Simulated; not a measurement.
**C$_{2}$H$_{3}$BO$_{2}$ (SMILES B1OC=CO1): density, localisation and related maps**

Input

```
crystal:
  periodic: [false, false, false]
  atoms:
    - {symbol: B, position_ang: [-0.466368, 1.186683, 0.074028]}
    - {symbol: O, position_ang: [0.863411, 0.861108, 0.201475]}
    - {symbol: C, position_ang: [0.917285, -0.501276, 0.047737]}
    - {symbol: C, position_ang: [-0.308007, -0.977577, -0.161115]}
    - {symbol: O, position_ang: [-1.212480, 0.054158, -0.152378]}
    - {symbol: H, position_ang: [-0.905339, 2.283369, 0.148474]}
    - {symbol: H, position_ang: [1.876710, -0.986193, 0.110252]}
    - {symbol: H, position_ang: [-0.673113, -1.977372, -0.324374]}
basis:
  gaussian: {orbitals: def2-TZVPP}
hamiltonian: {xc: pbe0, dispersion: d4}
output: {orbitals: {seedname: orbitals}}
```

Launched as:

```sh
dft run in.yaml --threads 2 --pin off --events-out ev --progress --plain --max-ram 4352MiB
```

Geometry: PBE0-D4/def2-TZVP.

Method: RKS PBE0-D4/def2-TZVPP.

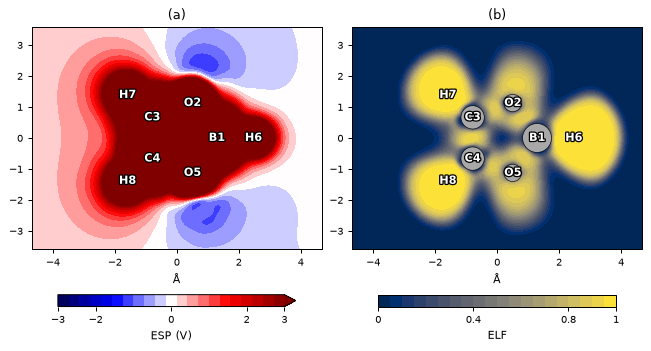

Figure 1. (a) molecular electrostatic potential; (b) electron localisation function on the molecular plane. Grey discs cover the atomic cores in the ELF map.

### Read the bonding off the picture.

The section cuts through B, O, C and H sites. C–C (1.33 Å): the ELF peaks at about 0.95 between the atoms (a short, multiple covalent bond). C–O (1.37 Å): the ELF peaks at about 0.85 between the atoms (a shared but strongly polarised pair). B–O (1.37 Å): the ELF peaks at about 0.90 between the atoms: a short, strongly polar bond. C–H (1.08 Å): the ELF climbs to about 1 towards the hydrogen, as it does in any bond to H (an ordinary covalent bond to hydrogen). B–H (1.18 Å): the ELF climbs to about 1 towards the hydrogen: a covalent bond by its length. The ELF also peaks beside O5 and O2, away from the bonds: lone-pair regions. In this plane, outside the dense part of the molecule, the potential is most negative (−1.2 V) near O2 and O5.

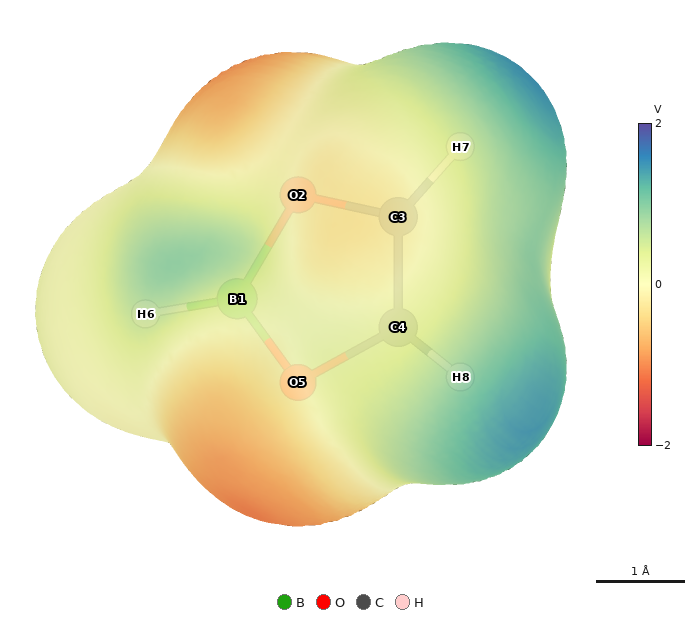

Figure 2. The molecular electrostatic potential painted on the density surface at 0.002 e/bohr³, seen at a tilt; red is negative and blue positive.

### Describe the electrostatic potential map.

The most negative region (about −1.0 V) lies over O2 and O5, the most positive (about +1.5 V) over H7 and H8.

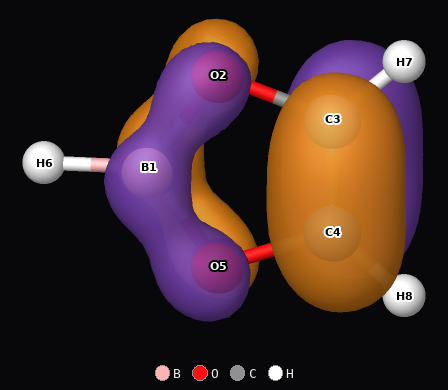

Figure 3. The HOMO at ±0.15 Å⁻³ᐟ² (orange and purple are the two phases), seen at a tilt.

### Describe this orbital and give its energy.

It lies mainly on C4 (about 30 %), C3 (about 30 %), O2 (about 10 %), O5 (about 10 %) and B1 (about 10 %); it changes sign across the molecular plane (π type); π-bonding across B1–O2, B1–O5 and C3–C4; π-antibonding (a node) across O2–C3 and C4–O5. Its energy is −7.12 eV.

The PBE0-D4/def2-TZVPP single point behind this (8 atoms in its input) took 3 s of wall time on 2 threads of Arm Neoverse V1. The host was shared, and the program was a development build.
